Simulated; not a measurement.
# MoS₂: electron bands, by shell

A single layer of MoS₂ with a hexagonal cell, 3.2 Å from its lowest to its highest nuclei, with a = 3.089 Å in the plane. An LDA calculation by the program (a plane-wave cutoff of 420 eV and 12 × 12 × 1 k-points). The size of the dots shows how much of each state lies on each shell, as shares of the weight projected on atoms.

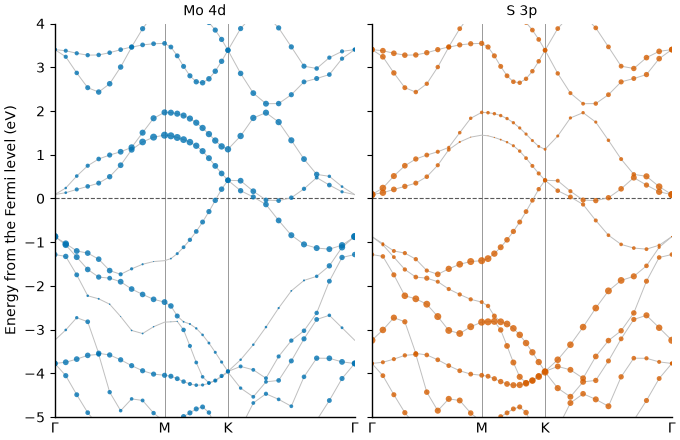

Within 0.3 eV of the Fermi level the states on these lines have 66 % of their weight on S 3p and 34 % on Mo 4d. The run leaves out spin–orbit coupling, which splits some of these bands by up to a few tenths of an eV.

Measured cost: 7.4 s on 4 threads of Arm Neoverse V1, shared host (SCF and bands, LDA, MoS2, 3 atoms, k-mesh 12×12×1, cutoff 420 eV).
